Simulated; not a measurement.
# Layer-resolved density of states of 1T-HfTe₂ monolayer

The density of states of 1T-HfTe₂ monolayer, projected onto the atoms of each layer (PBE-D3(BJ), 12 × 12 k-points in the plane). Symbols along the top name the layers, the dashed line is the Fermi level. The brightest or darkest 1 % of values share one colour.

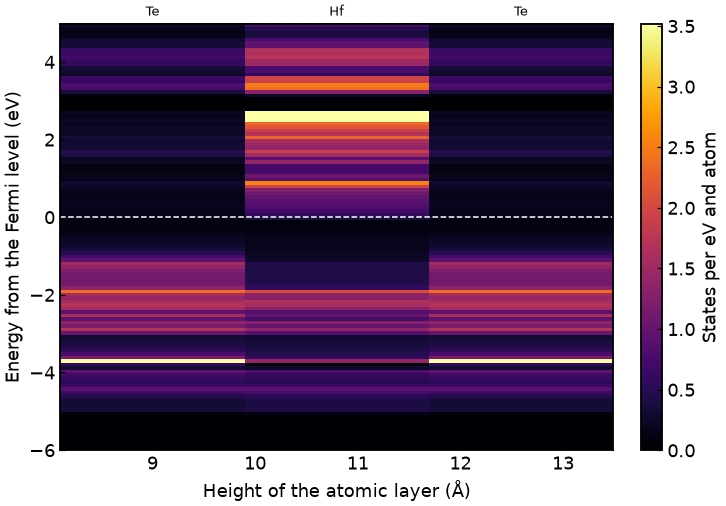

Within 1 eV of the Fermi level the Hf layer at 10.8 Å has the most states, 0.66 per eV and atom, and the Te layers at 9.0 and 12.6 Å the fewest, 0.20. Spin–orbit coupling is left out. The sheet is a model: the run doesn't tell whether it can be made.

Values given without a source come from calculations.

Measured cost: 25 s on 2 threads of Arm Neoverse V1, shared host (SCF, bands and DOS, PBE-D3(BJ), HfTe2, 3 atoms, k-mesh 12×12×1, cutoff 420 eV).
